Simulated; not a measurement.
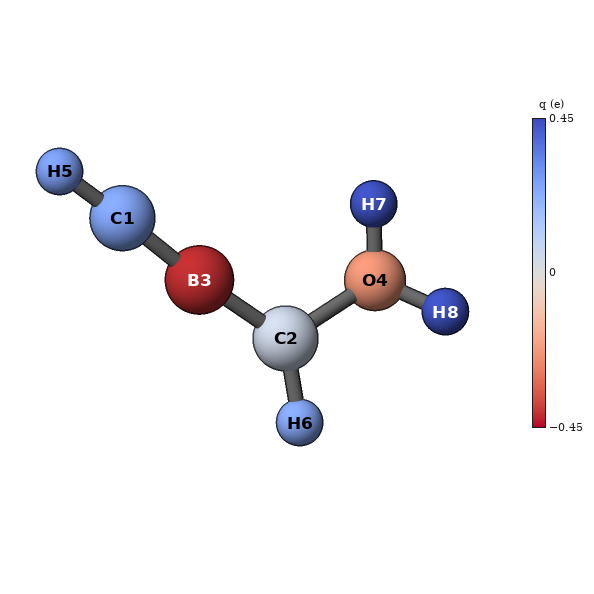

Atoms are coloured by their Mulliken charges. Charge +1, singlet. The computed structure is the end point of a PBE0-D4/def2-TZVP optimisation. No frequency run is at hand to confirm it as a minimum. Properties computed with RKS PBE0-D4/def2-TZVP.

Which atom carries the highest charge (most positive or least negative)?

H7, H8 (0.43 e).

And the lowest?

B3 (−0.41 e).

List the Mulliken charges.

```
atom  value (e)
  C1       0.24
  C2       0.04
  B3      −0.41
  O4      −0.23
  H5       0.26
  H6       0.23
  H7       0.43
  H8       0.43
```

Mulliken values depend strongly on the basis set and can even reverse the polarity of a bond.

Time and hardware: the PBE0-D4/def2-TZVP run behind this (8 atoms in its input) took 14 s of wall time on 2 threads of Intel Xeon 6975P-C. The host was shared with other jobs. The program was a development build.
